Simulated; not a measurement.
## GeHOF: molecular dynamics (part 1 of 3)

GeHOF, computed with RKS PBE0/def2-SVP.

It belongs to a series of runs on one base structure; here: dynamics from the highest image of the converged band. Figures and captions count atoms from 1; the log counts them from 0 in places.

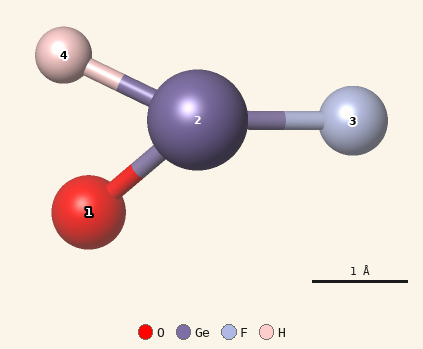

*The structure as given in the input (ball-and-stick view, seen at a tilt; atoms are numbered from 1 in the order of the input). Sticks mark near contacts.*

## The input
```yaml
crystal:
  periodic: [false, false, false]
  atoms:
    - { symbol: O, position_ang: [-1.2799, -0.067753, -0.318643] }
    - { symbol: Ge, position_ang: [0.241086, 0.12883, 0.370287] }
    - { symbol: F, position_ang: [1.203511, -1.286521, 0.700794] }
    - { symbol: H, position_ang: [-0.109196, 1.165144, -0.772638] }
basis:
  gaussian: { orbitals: def2-SVP }
hamiltonian:
  xc: pbe0
md:
  timestep: 0.5
  n_steps: 200
  ensemble: nve
  temperature: 300.0
  initial_velocities: maxwell_boltzmann
  seed: 10598
```

Run on 1 thread of Arm Neoverse V2, 24 GiB of memory available, shared host.

Launch command:
```bash
dft run input.yaml --threads 1 --pin off --max-ram 2048MiB --backend cpu --events-out ev --progress --plain --runs-dir out
```

## Output
```
Engine: dft, aarch64-unknown-linux-gnu
Functional definition: PBE0
  parameter a = 0.25
  parameter kappa = 0.804
  parameter beta = 0.06672455060314922
  exchange = (1 - a)*pbe_x(kappa = kappa, mu = beta*pi^2/3) + a*exact_x
  correlation = pbe_c(beta = beta)
670 factors; integrals over basis functions are off by at most 3.1e-4 eV
mean field evaluation 1: about -61263.0594 eV, gradient 7.0e1 eV
mean field evaluation 2: about -61150.2663 eV, gradient 1.9e2 eV
mean field evaluation 4: about -61272.5663 eV, gradient 2.0e1 eV
mean field evaluation 8: about -61273.2681 eV, gradient 1.8e-1 eV
mean field evaluation 16: about -61273.2774 eV, gradient 1.5e-4 eV
mean field -61273.27737967 eV, -2251.7514111836 hartree, gradient 1.8e-5 eV, S^2 0.000000; 0 other end points of the search recorded, 0 dependent functions left out
the calculation of the forces begins
reference -61273.27739885 eV, -2251.7514118886 hartree; 25, 25 occupied and 40, 40 virtual orbitals, 670 factors
md step     0: t =     0.00 fs  T =   300.0 K  F+E_penalty+E_count = -61273.27737967 eV  E_kin = 0.077556 eV  conserved = -61273.19982367 eV  (30 SCF iters)
these checks for a lower state are left out or cut short: starts, cluster_reference, orbital_swaps, neighbouring_geometries, increment
670 factors; integrals over basis functions are off by at most 3.0e-4 eV
mean field -61273.27679709 eV, -2251.7513897743 hartree, gradient 1.3e-5 eV, S^2 0.000000; 0 other end points of the search recorded, 0 dependent functions left out
the calculation of the forces begins
reference -61273.27681624 eV, -2251.7513904782 hartree; 25, 25 occupied and 40, 40 virtual orbitals, 670 factors
md step     1: t =     0.50 fs  T =   297.8 K  F+E_penalty+E_count = -61273.27679709 eV  E_kin = 0.076980 eV  conserved = -61273.19981722 eV  (35 SCF iters)
[... from here on the SCF iterations and repeated set-up lines of each step are left out, up to the last step ...]
md step     2: t =     1.00 fs  T =   291.2 K  F+E_penalty+E_count = -61273.27509545 eV  E_kin = 0.075293 eV  conserved = -61273.19980283 eV  (34 SCF iters)
md step     3: t =     1.50 fs  T =   281.3 K  F+E_penalty+E_count = -61273.27249611 eV  E_kin = 0.072713 eV  conserved = -61273.19978291 eV  (35 SCF iters)
md step     4: t =     2.00 fs  T =   269.0 K  F+E_penalty+E_count = -61273.26931289 eV  E_kin = 0.069552 eV  conserved = -61273.19976106 eV  (34 SCF iters)
md step     5: t =     2.50 fs  T =   256.0 K  F+E_penalty+E_count = -61273.26590818 eV  E_kin = 0.066171 eV  conserved = -61273.19973727 eV  (34 SCF iters)
md step     6: t =     3.00 fs  T =   243.5 K  F+E_penalty+E_count = -61273.26266125 eV  E_kin = 0.062946 eV  conserved = -61273.19971492 eV  (33 SCF iters)
md step     7: t =     3.50 fs  T =   233.0 K  F+E_penalty+E_count = -61273.25992904 eV  E_kin = 0.060234 eV  conserved = -61273.19969530 eV  (29 SCF iters)
md step     8: t =     4.00 fs  T =   225.7 K  F+E_penalty+E_count = -61273.25802207 eV  E_kin = 0.058342 eV  conserved = -61273.19968017 eV  (29 SCF iters)
md step     9: t =     4.50 fs  T =   222.5 K  F+E_penalty+E_count = -61273.25718406 eV  E_kin = 0.057514 eV  conserved = -61273.19966981 eV  (29 SCF iters)
md step    10: t =     5.00 fs  T =   224.0 K  F+E_penalty+E_count = -61273.25758353 eV  E_kin = 0.057919 eV  conserved = -61273.19966426 eV  (29 SCF iters)
md step    11: t =     5.50 fs  T =   230.7 K  F+E_penalty+E_count = -61273.25931246 eV  E_kin = 0.059649 eV  conserved = -61273.19966299 eV  (28 SCF iters)
md step    12: t =     6.00 fs  T =   242.6 K  F+E_penalty+E_count = -61273.26239459 eV  E_kin = 0.062730 eV  conserved = -61273.19966498 eV  (28 SCF iters)
md step    13: t =     6.50 fs  T =   259.7 K  F+E_penalty+E_count = -61273.26680215 eV  E_kin = 0.067133 eV  conserved = -61273.19966866 eV  (34 SCF iters)
md step    14: t =     7.00 fs  T =   281.6 K  F+E_penalty+E_count = -61273.27248011 eV  E_kin = 0.072809 eV  conserved = -61273.19967062 eV  (35 SCF iters)
md step    15: t =     7.50 fs  T =   308.3 K  F+E_penalty+E_count = -61273.27938550 eV  E_kin = 0.079714 eV  conserved = -61273.19967105 eV  (33 SCF iters)
md step    16: t =     8.00 fs  T =   339.8 K  F+E_penalty+E_count = -61273.28751957 eV  E_kin = 0.087854 eV  conserved = -61273.19966582 eV  (34 SCF iters)
md step    17: t =     8.50 fs  T =   376.5 K  F+E_penalty+E_count = -61273.29697682 eV  E_kin = 0.097325 eV  conserved = -61273.19965226 eV  (33 SCF iters)
md step    18: t =     9.00 fs  T =   419.1 K  F+E_penalty+E_count = -61273.30798577 eV  E_kin = 0.108358 eV  conserved = -61273.19962825 eV  (33 SCF iters)
md step    19: t =     9.50 fs  T =   469.4 K  F+E_penalty+E_count = -61273.32094230 eV  E_kin = 0.121350 eV  conserved = -61273.19959262 eV  (33 SCF iters)
md step    20: t =    10.00 fs  T =   529.5 K  F+E_penalty+E_count = -61273.33642636 eV  E_kin = 0.136880 eV  conserved = -61273.19954632 eV  (33 SCF iters)
md step    21: t =    10.50 fs  T =   602.3 K  F+E_penalty+E_count = -61273.35519084 eV  E_kin = 0.155699 eV  conserved = -61273.19949201 eV  (33 SCF iters)
md step    22: t =    11.00 fs  T =   691.2 K  F+E_penalty+E_count = -61273.37811882 eV  E_kin = 0.178684 eV  conserved = -61273.19943501 eV  (34 SCF iters)
md step    23: t =    11.50 fs  T =   799.8 K  F+E_penalty+E_count = -61273.40614455 eV  E_kin = 0.206762 eV  conserved = -61273.19938272 eV  (35 SCF iters)
md step    24: t =    12.00 fs  T =   931.5 K  F+E_penalty+E_count = -61273.44014493 eV  E_kin = 0.240801 eV  conserved = -61273.19934357 eV  (35 SCF iters)
md step    25: t =    12.50 fs  T =  1088.9 K  F+E_penalty+E_count = -61273.48081606 eV  E_kin = 0.281490 eV  conserved = -61273.19932589 eV  (35 SCF iters)
md step    26: t =    13.00 fs  T =  1273.5 K  F+E_penalty+E_count = -61273.52855470 eV  E_kin = 0.329218 eV  conserved = -61273.19933632 eV  (34 SCF iters)
md step    27: t =    13.50 fs  T =  1485.3 K  F+E_penalty+E_count = -61273.58336739 eV  E_kin = 0.383989 eV  conserved = -61273.19937839 eV  (34 SCF iters)
md step    28: t =    14.00 fs  T =  1722.8 K  F+E_penalty+E_count = -61273.64482599 eV  E_kin = 0.445374 eV  conserved = -61273.19945188 eV  (34 SCF iters)
md step    29: t =    14.50 fs  T =  1982.5 K  F+E_penalty+E_count = -61273.71207897 eV  E_kin = 0.512526 eV  conserved = -61273.19955267 eV  (34 SCF iters)
md step    30: t =    15.00 fs  T =  2260.0 K  F+E_penalty+E_count = -61273.78391754 eV  E_kin = 0.584244 eV  conserved = -61273.19967345 eV  (34 SCF iters)
md step    31: t =    15.50 fs  T =  2549.4 K  F+E_penalty+E_count = -61273.85888408 eV  E_kin = 0.659078 eV  conserved = -61273.19980576 eV  (34 SCF iters)
md step    32: t =    16.00 fs  T =  2844.9 K  F+E_penalty+E_count = -61273.93539937 eV  E_kin = 0.735459 eV  conserved = -61273.19994086 eV  (34 SCF iters)
md step    33: t =    16.50 fs  T =  3140.3 K  F+E_penalty+E_count = -61274.01188843 eV  E_kin = 0.811818 eV  conserved = -61273.20007040 eV  (34 SCF iters)
md step    34: t =    17.00 fs  T =  3429.9 K  F+E_penalty+E_count = -61274.08689126 eV  E_kin = 0.886703 eV  conserved = -61273.20018822 eV  (34 SCF iters)
md step    35: t =    17.50 fs  T =  3709.0 K  F+E_penalty+E_count = -61274.15914501 eV  E_kin = 0.958855 eV  conserved = -61273.20029021 eV  (34 SCF iters)
md step    36: t =    18.00 fs  T =  3973.6 K  F+E_penalty+E_count = -61274.22763436 eV  E_kin = 1.027259 eV  conserved = -61273.20037556 eV  (34 SCF iters)
md step    37: t =    18.50 fs  T =  4220.8 K  F+E_penalty+E_count = -61274.29160637 eV  E_kin = 1.091165 eV  conserved = -61273.20044173 eV  (33 SCF iters)
md step    38: t =    19.00 fs  T =  4448.7 K  F+E_penalty+E_count = -61274.35057155 eV  E_kin = 1.150081 eV  conserved = -61273.20049048 eV  (29 SCF iters)
md step    39: t =    19.50 fs  T =  4656.3 K  F+E_penalty+E_count = -61274.40427501 eV  E_kin = 1.203751 eV  conserved = -61273.20052442 eV  (34 SCF iters)
md step    40: t =    20.00 fs  T =  4843.4 K  F+E_penalty+E_count = -61274.45265775 eV  E_kin = 1.252112 eV  conserved = -61273.20054587 eV  (33 SCF iters)
md step    41: t =    20.50 fs  T =  5010.3 K  F+E_penalty+E_count = -61274.49581450 eV  E_kin = 1.295257 eV  conserved = -61273.20055749 eV  (33 SCF iters)
md step    42: t =    21.00 fs  T =  5157.8 K  F+E_penalty+E_count = -61274.53395149 eV  E_kin = 1.333390 eV  conserved = -61273.20056181 eV  (33 SCF iters)
md step    43: t =    21.50 fs  T =  5287.0 K  F+E_penalty+E_count = -61274.56734635 eV  E_kin = 1.366785 eV  conserved = -61273.20056093 eV  (33 SCF iters)
md step    44: t =    22.00 fs  T =  5399.0 K  F+E_penalty+E_count = -61274.59631213 eV  E_kin = 1.395754 eV  conserved = -61273.20055804 eV  (33 SCF iters)
md step    45: t =    22.50 fs  T =  5495.2 K  F+E_penalty+E_count = -61274.62116301 eV  E_kin = 1.420609 eV  conserved = -61273.20055352 eV  (33 SCF iters)
md step    46: t =    23.00 fs  T =  5576.5 K  F+E_penalty+E_count = -61274.64219357 eV  E_kin = 1.441644 eV  conserved = -61273.20054912 eV  (33 SCF iters)
md step    47: t =    23.50 fs  T =  5644.1 K  F+E_penalty+E_count = -61274.65965462 eV  E_kin = 1.459109 eV  conserved = -61273.20054603 eV  (32 SCF iters)
md step    48: t =    24.00 fs  T =  5698.6 K  F+E_penalty+E_count = -61274.67373646 eV  E_kin = 1.473191 eV  conserved = -61273.20054496 eV  (32 SCF iters)
md step    49: t =    24.50 fs  T =  5740.4 K  F+E_penalty+E_count = -61274.68455713 eV  E_kin = 1.484011 eV  conserved = -61273.20054648 eV  (31 SCF iters)
md step    50: t =    25.00 fs  T =  5769.8 K  F+E_penalty+E_count = -61274.69215220 eV  E_kin = 1.491601 eV  conserved = -61273.20055111 eV  (32 SCF iters)
md step    51: t =    25.50 fs  T =  5786.4 K  F+E_penalty+E_count = -61274.69646943 eV  E_kin = 1.495912 eV  conserved = -61273.20055787 eV  (31 SCF iters)
md step    52: t =    26.00 fs  T =  5789.9 K  F+E_penalty+E_count = -61274.69737402 eV  E_kin = 1.496808 eV  conserved = -61273.20056648 eV  (30 SCF iters)
md step    53: t =    26.50 fs  T =  5779.4 K  F+E_penalty+E_count = -61274.69465653 eV  E_kin = 1.494081 eV  conserved = -61273.20057560 eV  (30 SCF iters)
md step    54: t =    27.00 fs  T =  5753.8 K  F+E_penalty+E_count = -61274.68805258 eV  E_kin = 1.487469 eV  conserved = -61273.20058323 eV  (30 SCF iters)
md step    55: t =    27.50 fs  T =  5712.1 K  F+E_penalty+E_count = -61274.67727282 eV  E_kin = 1.476686 eV  conserved = -61273.20058656 eV  (30 SCF iters)
md step    56: t =    28.00 fs  T =  5653.2 K  F+E_penalty+E_count = -61274.66204530 eV  E_kin = 1.461463 eV  conserved = -61273.20058217 eV  (29 SCF iters)
md step    57: t =    28.50 fs  T =  5576.4 K  F+E_penalty+E_count = -61274.64216747 eV  E_kin = 1.441601 eV  conserved = -61273.20056661 eV  (27 SCF iters)
md step    58: t =    29.00 fs  T =  5481.3 K  F+E_penalty+E_count = -61274.61756290 eV  E_kin = 1.417027 eV  conserved = -61273.20053562 eV  (30 SCF iters)
md step    59: t =    29.50 fs  T =  5368.5 K  F+E_penalty+E_count = -61274.58834312 eV  E_kin = 1.387856 eV  conserved = -61273.20048734 eV  (29 SCF iters)
md step    60: t =    30.00 fs  T =  5239.2 K  F+E_penalty+E_count = -61274.55485096 eV  E_kin = 1.354431 eV  conserved = -61273.20041968 eV  (29 SCF iters)
md step    61: t =    30.50 fs  T =  5095.8 K  F+E_penalty+E_count = -61274.51769487 eV  E_kin = 1.317362 eV  conserved = -61273.20033317 eV  (29 SCF iters)
md step    62: t =    31.00 fs  T =  4941.7 K  F+E_penalty+E_count = -61274.47775393 eV  E_kin = 1.277524 eV  conserved = -61273.20022991 eV  (29 SCF iters)
md step    63: t =    31.50 fs  T =  4781.2 K  F+E_penalty+E_count = -61274.43615061 eV  E_kin = 1.236034 eV  conserved = -61273.20011690 eV  (29 SCF iters)
md step    64: t =    32.00 fs  T =  4619.3 K  F+E_penalty+E_count = -61274.39418430 eV  E_kin = 1.194184 eV  conserved = -61273.20000040 eV  (29 SCF iters)
md step    65: t =    32.50 fs  T =  4461.4 K  F+E_penalty+E_count = -61274.35324073 eV  E_kin = 1.153352 eV  conserved = -61273.19988883 eV  (29 SCF iters)
md step    66: t =    33.00 fs  T =  4312.6 K  F+E_penalty+E_count = -61274.31467708 eV  E_kin = 1.114886 eV  conserved = -61273.19979093 eV  (30 SCF iters)
md step    67: t =    33.50 fs  T =  4177.6 K  F+E_penalty+E_count = -61274.27970159 eV  E_kin = 1.079987 eV  conserved = -61273.19971494 eV  (31 SCF iters)
md step    68: t =    34.00 fs  T =  4060.0 K  F+E_penalty+E_count = -61274.24926074 eV  E_kin = 1.049595 eV  conserved = -61273.19966599 eV  (31 SCF iters)
md step    69: t =    34.50 fs  T =  3962.2 K  F+E_penalty+E_count = -61274.22396189 eV  E_kin = 1.024315 eV  conserved = -61273.19964677 eV  (31 SCF iters)
md step    70: t =    35.00 fs  T =  3885.1 K  F+E_penalty+E_count = -61274.20403248 eV  E_kin = 1.004375 eV  conserved = -61273.19965728 eV  (30 SCF iters)
md step    71: t =    35.50 fs  T =  3828.0 K  F+E_penalty+E_count = -61274.18931984 eV  E_kin = 0.989626 eV  conserved = -61273.19969370 eV  (31 SCF iters)
md step    72: t =    36.00 fs  T =  3789.2 K  F+E_penalty+E_count = -61274.17933885 eV  E_kin = 0.979589 eV  conserved = -61273.19974969 eV  (31 SCF iters)
md step    73: t =    36.50 fs  T =  3765.8 K  F+E_penalty+E_count = -61274.17335406 eV  E_kin = 0.973536 eV  conserved = -61273.19981849 eV  (31 SCF iters)
md step    74: t =    37.00 fs  T =  3754.4 K  F+E_penalty+E_count = -61274.17047416 eV  E_kin = 0.970581 eV  conserved = -61273.19989307 eV  (31 SCF iters)
md step    75: t =    37.50 fs  T =  3751.3 K  F+E_penalty+E_count = -61274.16974974 eV  E_kin = 0.969782 eV  conserved = -61273.19996780 eV  (28 SCF iters)
md step    76: t =    38.00 fs  T =  3753.0 K  F+E_penalty+E_count = -61274.17026062 eV  E_kin = 0.970227 eV  conserved = -61273.20003406 eV  (32 SCF iters)
md step    77: t =    38.50 fs  T =  3756.4 K  F+E_penalty+E_count = -61274.17119825 eV  E_kin = 0.971108 eV  conserved = -61273.20009042 eV  (32 SCF iters)
md step    78: t =    39.00 fs  T =  3759.0 K  F+E_penalty+E_count = -61274.17190157 eV  E_kin = 0.971767 eV  conserved = -61273.20013499 eV  (32 SCF iters)
md step    79: t =    39.50 fs  T =  3758.8 K  F+E_penalty+E_count = -61274.17188148 eV  E_kin = 0.971715 eV  conserved = -61273.20016639 eV  (32 SCF iters)
md step    80: t =    40.00 fs  T =  3754.6 K  F+E_penalty+E_count = -61274.17082629 eV  E_kin = 0.970640 eV  conserved = -61273.20018614 eV  (33 SCF iters)
md step    81: t =    40.50 fs  T =  3745.9 K  F+E_penalty+E_count = -61274.16858197 eV  E_kin = 0.968386 eV  conserved = -61273.20019617 eV  (33 SCF iters)
md step    82: t =    41.00 fs  T =  3732.5 K  F+E_penalty+E_count = -61274.16512222 eV  E_kin = 0.964924 eV  conserved = -61273.20019824 eV  (33 SCF iters)
md step    83: t =    41.50 fs  T =  3714.7 K  F+E_penalty+E_count = -61274.16051516 eV  E_kin = 0.960320 eV  conserved = -61273.20019478 eV  (33 SCF iters)
md step    84: t =    42.00 fs  T =  3692.9 K  F+E_penalty+E_count = -61274.15488673 eV  E_kin = 0.954699 eV  conserved = -61273.20018810 eV  (33 SCF iters)
md step    85: t =    42.50 fs  T =  3667.8 K  F+E_penalty+E_count = -61274.14838449 eV  E_kin = 0.948204 eV  conserved = -61273.20018042 eV  (33 SCF iters)
md step    86: t =    43.00 fs  T =  3639.8 K  F+E_penalty+E_count = -61274.14114457 eV  E_kin = 0.940971 eV  conserved = -61273.20017333 eV  (33 SCF iters)
md step    87: t =    43.50 fs  T =  3609.4 K  F+E_penalty+E_count = -61274.13326651 eV  E_kin = 0.933098 eV  conserved = -61273.20016840 eV  (33 SCF iters)
md step    88: t =    44.00 fs  T =  3576.6 K  F+E_penalty+E_count = -61274.12479234 eV  E_kin = 0.924626 eV  conserved = -61273.20016590 eV  (33 SCF iters)
md step    89: t =    44.50 fs  T =  3541.4 K  F+E_penalty+E_count = -61274.11569420 eV  E_kin = 0.915528 eV  conserved = -61273.20016658 eV  (33 SCF iters)
md step    90: t =    45.00 fs  T =  3503.4 K  F+E_penalty+E_count = -61274.10586679 eV  E_kin = 0.905697 eV  conserved = -61273.20016977 eV  (33 SCF iters)
md step    91: t =    45.50 fs  T =  3461.9 K  F+E_penalty+E_count = -61274.09513292 eV  E_kin = 0.894958 eV  conserved = -61273.20017537 eV  (33 SCF iters)
md step    92: t =    46.00 fs  T =  3415.9 K  F+E_penalty+E_count = -61274.08325241 eV  E_kin = 0.883070 eV  conserved = -61273.20018205 eV  (33 SCF iters)
md step    93: t =    46.50 fs  T =  3364.3 K  F+E_penalty+E_count = -61274.06993976 eV  E_kin = 0.869751 eV  conserved = -61273.20018827 eV  (29 SCF iters)
md step    94: t =    47.00 fs  T =  3306.1 K  F+E_penalty+E_count = -61274.05488956 eV  E_kin = 0.854698 eV  conserved = -61273.20019187 eV  (34 SCF iters)
md step    95: t =    47.50 fs  T =  3240.1 K  F+E_penalty+E_count = -61274.03781278 eV  E_kin = 0.837623 eV  conserved = -61273.20018983 eV  (34 SCF iters)
md step    96: t =    48.00 fs  T =  3165.3 K  F+E_penalty+E_count = -61274.01848090 eV  E_kin = 0.818301 eV  conserved = -61273.20017998 eV  (34 SCF iters)
md step    97: t =    48.50 fs  T =  3081.4 K  F+E_penalty+E_count = -61273.99676891 eV  E_kin = 0.796610 eV  conserved = -61273.20015902 eV  (34 SCF iters)
md step    98: t =    49.00 fs  T =  2988.5 K  F+E_penalty+E_count = -61273.97270154 eV  E_kin = 0.772577 eV  conserved = -61273.20012421 eV  (35 SCF iters)
md step    99: t =    49.50 fs  T =  2887.3 K  F+E_penalty+E_count = -61273.94649457 eV  E_kin = 0.746417 eV  conserved = -61273.20007709 eV  (34 SCF iters)
md step   100: t =    50.00 fs  T =  2779.5 K  F+E_penalty+E_count = -61273.91857035 eV  E_kin = 0.718554 eV  conserved = -61273.20001664 eV  (35 SCF iters)
md step   101: t =    50.50 fs  T =  2667.6 K  F+E_penalty+E_count = -61273.88956318 eV  E_kin = 0.689618 eV  conserved = -61273.19994528 eV  (34 SCF iters)
md step   102: t =    51.00 fs  T =  2554.6 K  F+E_penalty+E_count = -61273.86028884 eV  E_kin = 0.660421 eV  conserved = -61273.19986752 eV  (33 SCF iters)
md step   103: t =    51.50 fs  T =  2444.3 K  F+E_penalty+E_count = -61273.83168420 eV  E_kin = 0.631894 eV  conserved = -61273.19978989 eV  (34 SCF iters)
md step   104: t =    52.00 fs  T =  2340.3 K  F+E_penalty+E_count = -61273.80472078 eV  E_kin = 0.605002 eV  conserved = -61273.19971902 eV  (34 SCF iters)
md step   105: t =    52.50 fs  T =  2246.0 K  F+E_penalty+E_count = -61273.78030848 eV  E_kin = 0.580648 eV  conserved = -61273.19966086 eV  (33 SCF iters)
md step   106: t =    53.00 fs  T =  2164.6 K  F+E_penalty+E_count = -61273.75920599 eV  E_kin = 0.559586 eV  conserved = -61273.19962009 eV  (34 SCF iters)
md step   107: t =    53.50 fs  T =  2097.9 K  F+E_penalty+E_count = -61273.74195374 eV  E_kin = 0.542355 eV  conserved = -61273.19959835 eV  (34 SCF iters)
```

Run time: the PBE0/def2-SVP dynamics run behind this (4 atoms in its input) needed 4.7 min of wall time on one thread of Arm Neoverse V2. The machine was shared, and the program was a development build.
